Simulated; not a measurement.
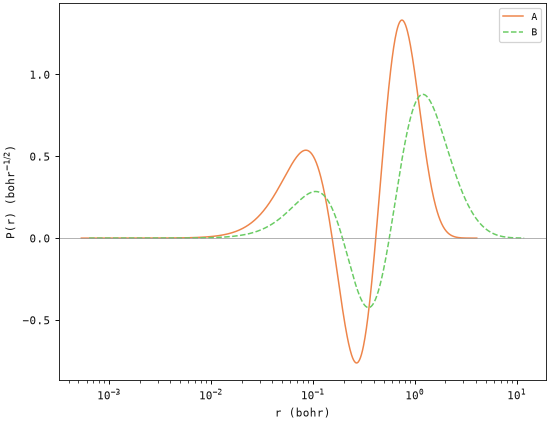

Two nuclei with the same 79 electrons, [Xe] 4f14 5d10 6s1 (high spin), were computed: Au; Pu¹⁵⁺. The calculation used the in-house radial solver at this level: non-relativistic Kohn-Sham, exchange-only PBE, spin-polarised, spherical densities, point nucleus.

The plot shows P(r) = r R(r) of the 5d down orbital in both runs.

### Assign A and B.

A is Pu¹⁵⁺ (⟨r⟩ = 0.798 bohr, eigenvalue −361.0 eV); B is Au (⟨r⟩ = 1.58 bohr, eigenvalue −6.99 eV). The larger nuclear charge pulls the orbital in.

Of two timed runs behind this, the shorter needed 0.4 s of wall time and the longer 0.42 s, on one thread (processor not recorded).
